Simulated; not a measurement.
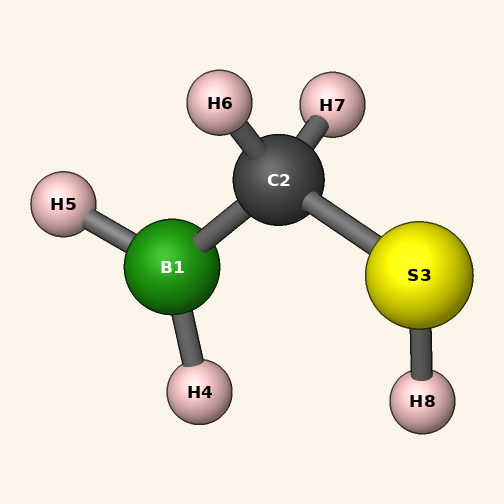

The questions are on Mulliken charges. The geometry was computed by an optimisation with PBE-D4/def2-SVP. No frequency run is at hand to confirm it as a minimum. Method: RKS PBE-D4/def2-SVP.

Q: Which atom carries the highest charge (most positive or least negative)?

A: H7 (0.10 e).

Q: And the lowest?

A: C2 (−0.16 e).

Give the Mulliken charges atom by atom.

```
atom  value (e)
  B1       0.00
  C2      −0.16
  S3      −0.10
  H4       0.00
  H5       0.00
  H6       0.09
  H7       0.10
  H8       0.07
```

Mulliken values depend strongly on the basis set and can even reverse the polarity of a bond.

The run behind this (8 atoms in its input) took 18 s of wall time on 2 threads of Intel Xeon Platinum 8259CL. The host was shared with other jobs. The program was a development build.
